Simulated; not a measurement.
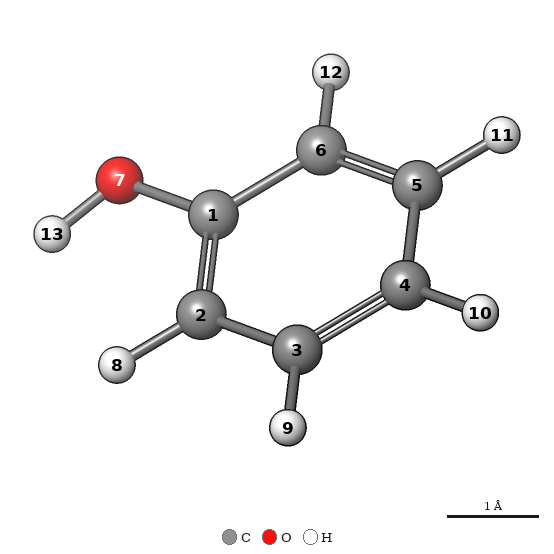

Source: calculation with the program.

Geometry: a fixed input geometry, not necessarily a minimum.

Estimate the angles C1–C2–C3, C1–C2–H8, C1–C6–H12, C1–O7–H13, C2–C1–C6, C2–C1–O7, C2–C3–H9, C3–C2–H8, C3–C4–C5, C4–C3–H9, C5–C6–H12, C6–C1–O7.

```tsv
angle	degrees
C1–C2–C3	120.0
C1–C2–H8	120.0
C1–C6–H12	120.0
C1–O7–H13	109.5
C2–C1–C6	120.0
C2–C1–O7	120.0
C2–C3–H9	120.0
C3–C2–H8	120.0
C3–C4–C5	120.0
C4–C3–H9	120.0
C5–C6–H12	120.0
C6–C1–O7	120.0
```
